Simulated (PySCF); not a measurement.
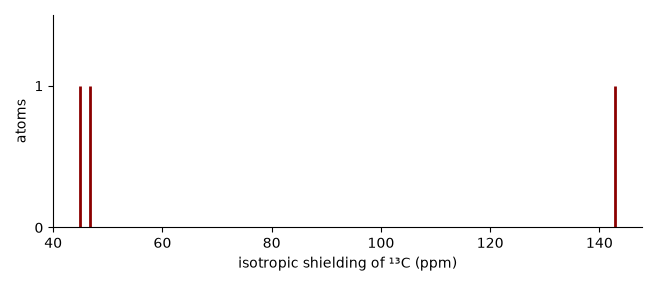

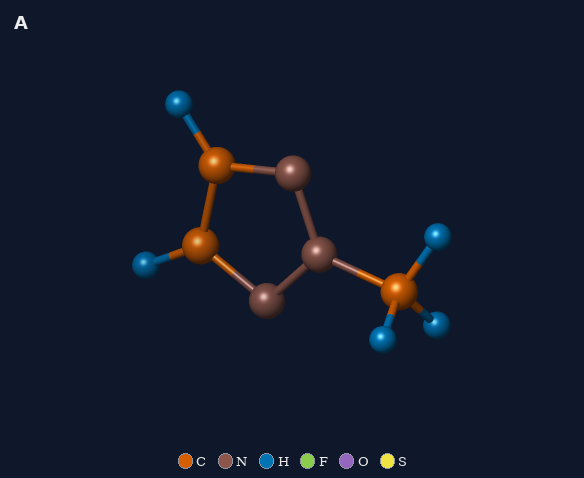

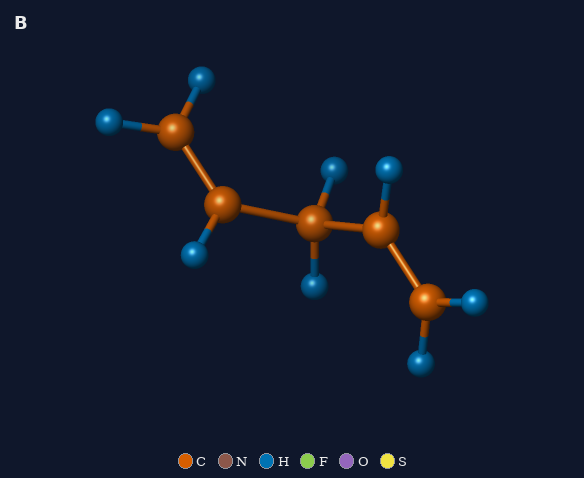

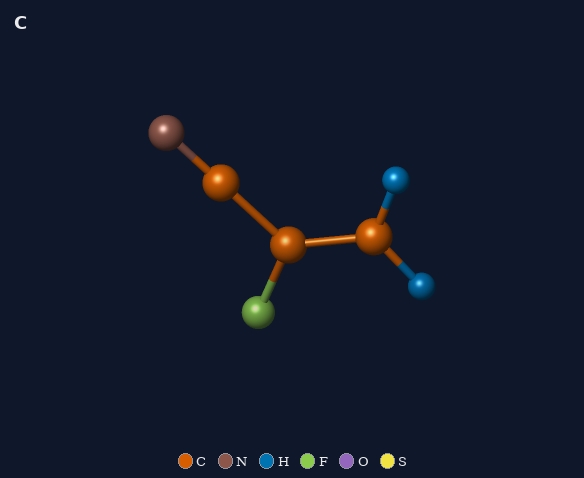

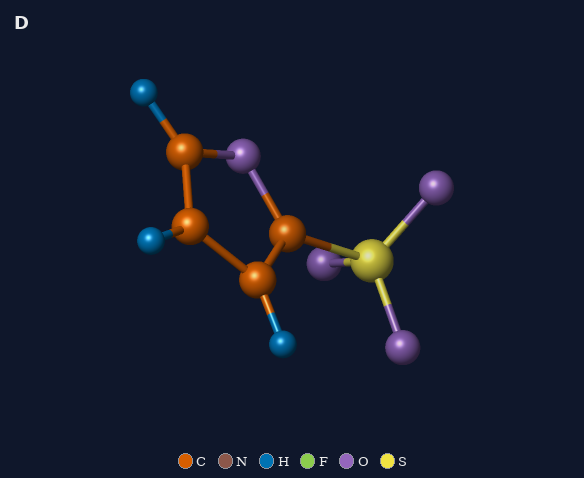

The sticks are computed shieldings of one of the molecules, for one fixed geometry (PBE0-D3(BJ)/def2-SVP) with near-equal lines merged to their mean. Low shielding means a high chemical shift. Method: GIAO PBE0/pcSseg-1 NMR shielding, non-relativistic, IEF-PCM chloroform (PySCF 2.14.0).

**Match the spectrum to a structure.**

A, `Cn1nccn1`. Its 3 C atoms give lines at 44.9, 46.8, 142.9 ppm.

Time and hardware: 4 timed runs behind this (PBE0/pcSseg-1 NMR shielding; inputs of 7 to 13 atoms) took 4.6 to 21 s of wall time each, on one thread of Arm Neoverse V2. The hosts were shared with other jobs, which can slow a run.
